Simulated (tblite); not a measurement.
## C₈H₁₀BF: geometry relaxation

System: C₈H₁₀BF, SMILES CB(C)c1ccc(F)cc1.
Method: GFN2-xTB geometry optimisation, gas phase (tblite 0.8.0).

It belongs to a series of runs on one base structure; here: H on C replaced by BMe2.

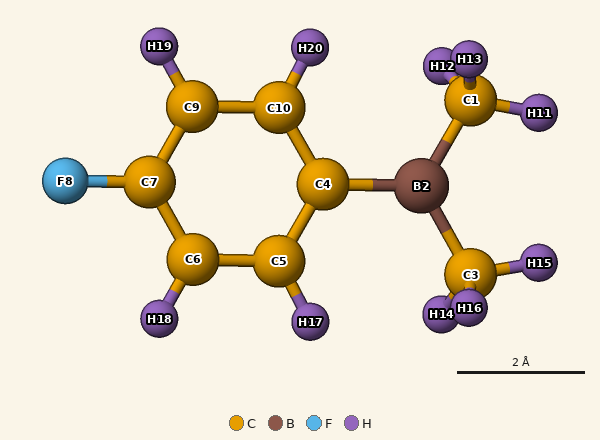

The starting structure (ball-and-stick view, seen at a tilt; atoms are numbered from 1 in the order of the input). Bond lengths as drawn: B–C 1.58 to 1.60 Å, C–C 1.39 to 1.42 Å, C–F 1.36 Å and C–H 1.08 to 1.12 Å.

**Results in brief**

- outcome: converged
- total energy: −766.5161 eV
- hardware: 1 CPU thread, shared host
- peak memory: 0.18 GiB

**Input**
```
{"job": {"kind": "relax", "xc": "GFN2-xTB", "basis": "xTB"}, "charge": 0, "multiplicity": 1}
C     -2.353800     1.114000    -0.042400
B     -1.387800    -0.129200     0.121300
C     -1.990000    -1.541900     0.582000
C      0.174300     0.024300    -0.146000
C      1.036800    -1.087100     0.022200
C      2.404300    -0.950500    -0.225000
C      2.936100     0.286400    -0.616900
F      4.271700     0.416500    -0.838100
C      2.095000     1.380800    -0.766400
C      0.713500     1.253500    -0.527400
H     -3.413300     0.830400     0.183900
H     -2.059500     1.923700     0.653700
H     -2.317900     1.486900    -1.076800
H     -1.533800    -1.858500     1.533300
H     -3.099800    -1.452200     0.723200
H     -1.797700    -2.297900    -0.190600
H      0.662500    -2.050800     0.319500
H      3.062900    -1.808900    -0.102600
H      2.496700     2.343300    -1.064500
H      0.094600     2.127900    -0.654000
```

The first line tells a small driver script what to run in tblite; the rest is the geometry in Å.

Run as:
```bash
OMP_NUM_THREADS=1 python <driver script> task.json out
```

**What the program printed**
```
step      E/eV     max force
  0    -766.35247    1.429
  1    -766.44636    0.570
  2    -766.48659    0.432
  3    -766.50474    0.206
  4    -766.50776    0.098
  5    -766.50874    0.069
  6    -766.50966    0.082
  7    -766.51068    0.114
  8    -766.51176    0.122
  9    -766.51250    0.068
 10    -766.51293    0.048
 11    -766.51323    0.045
 12    -766.51357    0.061
 13    -766.51404    0.059
 14    -766.51465    0.065
 15    -766.51523    0.050
 16    -766.51563    0.058
 17    -766.51586    0.045
 18    -766.51600    0.029
 19    -766.51610    0.022
 20    -766.51614    0.011
 21    -766.51615    0.006
```

**Trajectory as extended XYZ (Å, eV, eV/Å), 5 of the 22 frames kept, from step=0 to step=21**
```
20
Properties=species:S:1:pos:R:3:forces:R:3 step=0 energy=-766.35247
C    -2.3538    1.1140   -0.0424   -0.5190  -0.2280   0.2530
B    -1.3878   -0.1292    0.1213    0.3410  -0.2730   0.1100
C    -1.9900   -1.5419    0.5820   -0.5340   0.6670  -0.0660
C     0.1743    0.0243   -0.1460   -0.6730  -0.5430   0.3210
C     1.0368   -1.0871    0.0222    0.7360   1.1080  -0.5210
C     2.4043   -0.9505   -0.2250   -0.0420   0.0220   0.0570
C     2.9361    0.2864   -0.6169   -0.6570  -0.3000   0.2060
F     4.2717    0.4165   -0.8381   -0.5340  -0.0860   0.0710
C     2.0950    1.3808   -0.7664   -0.4740   0.0950   0.0710
C     0.7135    1.2535   -0.5274    1.3210  -0.3820  -0.1550
H    -3.4133    0.8304    0.1839    0.8510   0.4470  -0.2200
H    -2.0595    1.9237    0.6537   -0.2450  -0.3240  -0.5500
H    -2.3179    1.4869   -1.0768   -0.0520   0.0800   0.4810
H    -1.5338   -1.8585    1.5333   -0.2730  -0.0550  -0.4760
H    -3.0998   -1.4522    0.7232    1.0310  -0.3560  -0.0360
H    -1.7977   -2.2979   -0.1906   -0.0870   0.0960   0.4310
H     0.6625   -2.0508    0.3195   -0.0990   0.0540   0.0120
H     3.0629   -1.8089   -0.1026   -0.0960   0.2830  -0.0570
H     2.4967    2.3433   -1.0645    0.0340  -0.1840   0.0420
H     0.0946    2.1279   -0.6540   -0.0280  -0.1230   0.0260
20
Properties=species:S:1:pos:R:3:forces:R:3 step=5 energy=-766.50874
C    -2.3509    1.0961   -0.0381   -0.0240   0.0510  -0.0050
B    -1.3773   -0.1330    0.1276    0.0340  -0.0030   0.0060
C    -1.9906   -1.5155    0.5741   -0.0110  -0.0280   0.0100
C     0.1637    0.0166   -0.1374   -0.0090  -0.0080   0.0090
C     1.0458   -1.0626    0.0073   -0.0030   0.0130  -0.0020
C     2.4037   -0.9471   -0.2230   -0.0120   0.0060  -0.0010
C     2.9106    0.2810   -0.6088   -0.0310  -0.0160   0.0170
F     4.2357    0.4104   -0.8336   -0.0190  -0.0090  -0.0020
C     2.0867    1.3807   -0.7639   -0.0230   0.0080   0.0030
C     0.7323    1.2356   -0.5284    0.0090   0.0120   0.0020
H    -3.3888    0.8510    0.1768    0.0180   0.0100  -0.0040
H    -2.0717    1.9132    0.6252    0.0270   0.0420  -0.0230
H    -2.3201    1.4952   -1.0502    0.0340   0.0480  -0.0180
H    -1.5490   -1.8632    1.5059    0.0390  -0.0370   0.0170
H    -3.0667   -1.4718    0.7253    0.0090  -0.0220   0.0060
H    -1.8020   -2.2925   -0.1639    0.0410  -0.0450  -0.0130
H     0.6652   -2.0241    0.3123   -0.0620  -0.0260   0.0040
H     3.0625   -1.7942   -0.1059    0.0240   0.0390  -0.0100
H     2.5020    2.3315   -1.0624    0.0260  -0.0330   0.0020
H     0.1037    2.1033   -0.6504   -0.0690  -0.0020   0.0000
20
Properties=species:S:1:pos:R:3:forces:R:3 step=10 energy=-766.51293
C    -2.3462    1.1049   -0.0410    0.0300  -0.0100   0.0010
B    -1.3774   -0.1326    0.1303   -0.0060   0.0040  -0.0100
C    -1.9848   -1.5227    0.5750    0.0230   0.0110  -0.0010
C     0.1623    0.0170   -0.1349   -0.0150  -0.0060   0.0020
C     1.0408   -1.0651    0.0087   -0.0260   0.0000   0.0100
C     2.3981   -0.9482   -0.2215   -0.0110  -0.0170   0.0130
C     2.9013    0.2803   -0.6052   -0.0090   0.0160  -0.0100
F     4.2258    0.4072   -0.8334    0.0100   0.0040   0.0000
C     2.0809    1.3818   -0.7623   -0.0150   0.0000   0.0050
C     0.7269    1.2381   -0.5267   -0.0240  -0.0060   0.0040
H    -3.3833    0.8586    0.1741   -0.0010   0.0450  -0.0160
H    -2.0646    1.9262    0.6170    0.0140  -0.0060   0.0160
H    -2.3102    1.5094   -1.0521    0.0110  -0.0250  -0.0050
H    -1.5395   -1.8737    1.5054    0.0150   0.0110  -0.0010
H    -3.0608   -1.4829    0.7276    0.0090  -0.0350   0.0020
H    -1.7904   -2.3015   -0.1621    0.0110   0.0210  -0.0050
H     0.6487   -2.0242    0.3108    0.0070  -0.0020  -0.0050
H     3.0703   -1.7842   -0.1087   -0.0150  -0.0330   0.0080
H     2.5109    2.3243   -1.0627   -0.0220   0.0300  -0.0060
H     0.0859    2.0980   -0.6497    0.0150   0.0000  -0.0010
20
Properties=species:S:1:pos:R:3:forces:R:3 step=16 energy=-766.51563
C    -2.3366    1.1129   -0.0427   -0.0230   0.0010  -0.0060
B    -1.3807   -0.1324    0.1308   -0.0480  -0.0100   0.0310
C    -1.9746   -1.5267    0.5765   -0.0120  -0.0160  -0.0030
C     0.1560    0.0155   -0.1334   -0.0100  -0.0010   0.0050
C     1.0322   -1.0674    0.0123    0.0030   0.0040  -0.0170
C     2.3895   -0.9502   -0.2172    0.0070   0.0090  -0.0150
C     2.8905    0.2799   -0.6035    0.0180  -0.0020   0.0100
F     4.2153    0.4072   -0.8324    0.0020   0.0000   0.0000
C     2.0710    1.3829   -0.7605    0.0190  -0.0200  -0.0040
C     0.7178    1.2372   -0.5246    0.0030   0.0000  -0.0050
H    -3.3802    0.8898    0.1641   -0.0100  -0.0130   0.0130
H    -2.0467    1.9304    0.6173    0.0170  -0.0070  -0.0280
H    -2.2906    1.5073   -1.0573    0.0280   0.0180   0.0090
H    -1.5198   -1.8740    1.5042    0.0040   0.0100  -0.0210
H    -3.0508   -1.5109    0.7317    0.0050   0.0120   0.0060
H    -1.7704   -2.2972   -0.1667    0.0180   0.0020   0.0040
H     0.6389   -2.0278    0.3085    0.0120   0.0070   0.0070
H     3.0592   -1.7897   -0.1059   -0.0160   0.0150   0.0030
H     2.4973    2.3275   -1.0631   -0.0130  -0.0150   0.0060
H     0.0775    2.0966   -0.6496   -0.0030   0.0050   0.0040
20
Properties=species:S:1:pos:R:3:forces:R:3 step=21 energy=-766.51615
C    -2.3375    1.1135   -0.0434   -0.0010   0.0010   0.0010
B    -1.3847   -0.1327    0.1335    0.0020  -0.0010  -0.0060
C    -1.9743   -1.5284    0.5762   -0.0020   0.0000   0.0010
C     0.1529    0.0154   -0.1325    0.0010   0.0000  -0.0010
C     1.0304   -1.0667    0.0108    0.0010   0.0010   0.0010
C     2.3878   -0.9496   -0.2182    0.0000   0.0010  -0.0030
C     2.8907    0.2797   -0.6026   -0.0010  -0.0010  -0.0060
F     4.2152    0.4073   -0.8321    0.0010   0.0000   0.0050
C     2.0696    1.3811   -0.7604   -0.0020   0.0000   0.0000
C     0.7161    1.2362   -0.5245    0.0010   0.0000   0.0010
H    -3.3819    0.8943    0.1638   -0.0010   0.0030  -0.0020
H    -2.0413    1.9303    0.6141    0.0000   0.0020   0.0000
H    -2.2836    1.5089   -1.0572   -0.0020   0.0010   0.0010
H    -1.5154   -1.8730    1.5023    0.0010  -0.0030   0.0020
H    -3.0498   -1.5151    0.7335   -0.0030  -0.0050   0.0010
H    -1.7646   -2.2966   -0.1675   -0.0020  -0.0020   0.0010
H     0.6396   -2.0273    0.3091    0.0030   0.0000   0.0030
H     3.0555   -1.7898   -0.1049   -0.0010   0.0010   0.0000
H     2.4932    2.3265   -1.0624    0.0020  -0.0020   0.0000
H     0.0769    2.0966   -0.6490    0.0020   0.0020   0.0020
```

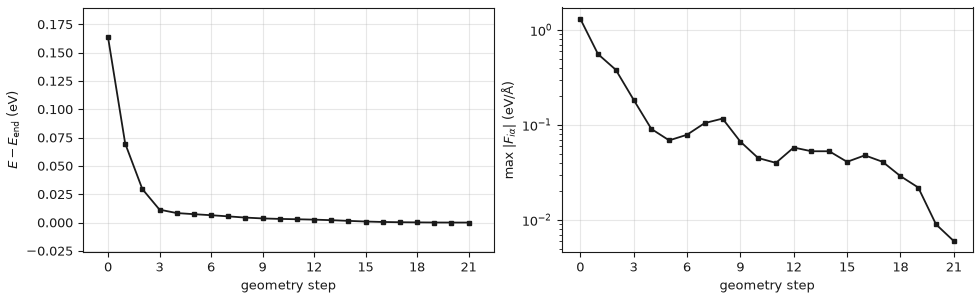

Progress of the relaxation, step by step (steps are counted from 0).

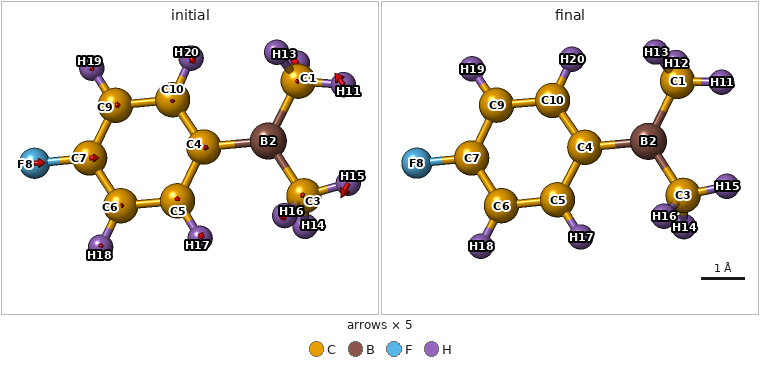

Before (left) and after (right) the relaxation, at one scale (ball-and-stick view, seen at a tilt). The red arrows give the displacements, magnified 5 times. After 21 geometry steps the energy has fallen by 0.164 eV. The largest force component goes from 1.3 to 0.006 eV/Å. The largest move after the best rigid fit is that of H15, 0.081 Å. By element the largest moves are H 0.081 Å, F 0.058 Å, C 0.048 Å, B 0.013 Å. Among the contacts that change: C1–H11 1.120 → 1.087 Å, C9–C10 1.408 → 1.382 Å, B2–C3 1.603 → 1.578 Å, B2–C4 1.592 → 1.567 Å. Among the angles that change: B2–C3–H15 109.7° → 113.5°, H14–C3–H16 109.7° → 106.0°, B2–C1–H11 111.0° → 113.5°. (Atoms are counted from 1 in the order of the input.)

The GFN2-xTB geometry optimisation behind this (20 atoms in its input) took 0.13 s of wall time on one thread of Arm Neoverse V2. The machine was shared with other jobs.
